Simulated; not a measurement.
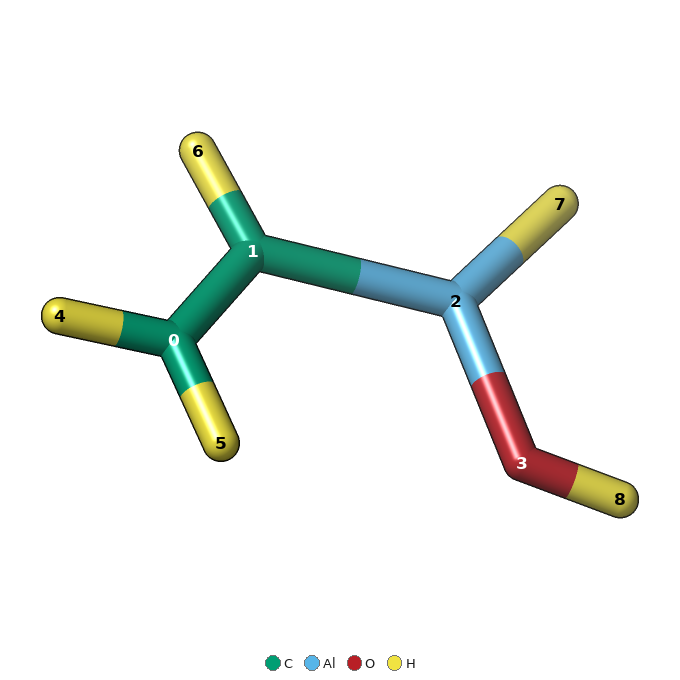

Starting geometry of the run. Atoms are numbered from 0, in the order of the input.

Input:

```yaml
crystal:
  periodic: [false, false, false]
  atoms:
    - {symbol: C, position_ang: [0.318216, 1.290304, -0.964978]}
    - {symbol: C, position_ang: [0.618442, -0.007279, -0.866258]}
    - {symbol: Al, position_ang: [-0.090658, -1.080788, 0.576364]}
    - {symbol: O, position_ang: [-1.093560, -0.245953, 1.665220]}
    - {symbol: H, position_ang: [0.700101, 1.923609, -1.764149]}
    - {symbol: H, position_ang: [-0.329768, 1.782549, -0.243684]}
    - {symbol: H, position_ang: [1.274971, -0.421310, -1.631961]}
    - {symbol: H, position_ang: [0.196282, -2.625434, 0.792556]}
    - {symbol: H, position_ang: [-1.505525, -0.662099, 2.419789]}
basis:
  gaussian: {orbitals: "6-31G*"}
hamiltonian: {xc: {name: r2SCAN}}
md: {timestep: 0.5 fs, n_steps: 50, ensemble: nvt_langevin, temperature: 700, initial_velocities: maxwell_boltzmann, friction: 0.01, seed: 673}
```

Command:

```sh
dft run in.yaml --threads 2 --pin off --events-out ev --progress --plain --max-ram 4352MiB
```

Output (its end):

```
mean field -10795.74706942 eV, -396.7363871809 hartree, gradient 2.1e-5 eV, S^2 0.000000; 1 other end points of the search recorded, 0 dependent functions left out
the calculation of the forces begins
reference -10795.74708212 eV, -396.7363876476 hartree; 19, 19 occupied and 55, 55 virtual orbitals, 893 factors
md step    50: t =    25.00 fs  T =   563.7 K  F+E_penalty+E_count = -10795.74706942 eV  E_kin = 0.655809 eV  (29 SCF iters)
Total energy: -10795.74708212 eV, -396.7363876476 hartree
Atom 0 at     0.534962     1.209585    -0.999153 Å, force    -0.829321     3.971985     0.847991 eV/Å
Atom 1 at     0.803261    -0.035589    -0.805254 Å, force     0.557784    -3.997583     0.895465 eV/Å
Atom 2 at    -0.125524    -1.082810     0.553255 Å, force    -0.625381     0.165022    -0.348697 eV/Å
Atom 3 at    -1.111367    -0.154857     1.645796 Å, force    -0.260988    -1.165930     0.180546 eV/Å
Atom 4 at     1.186418     1.884782    -1.503178 Å, force     0.620953     0.402924    -1.248137 eV/Å
Atom 5 at    -0.209387     1.819247    -0.446854 Å, force    -0.092212    -0.812510    -0.123531 eV/Å
Atom 6 at     1.639576    -0.507197    -1.333850 Å, force     0.064792     0.290571    -0.154734 eV/Å
Atom 7 at    -0.321158    -2.690131     0.613292 Å, force     0.222697     0.285839     0.064311 eV/Å
Atom 8 at    -1.676320    -0.833423     2.091586 Å, force     0.341677     0.859682    -0.113214 eV/Å
Dipole moment:     0.104632    -0.151446     0.010694 e Å
```

Self-consistency was reached.

The run behind this (9 atoms in its input) needed 5.4 min on 2 threads of AMD EPYC. The host was shared, and the program was a development build.
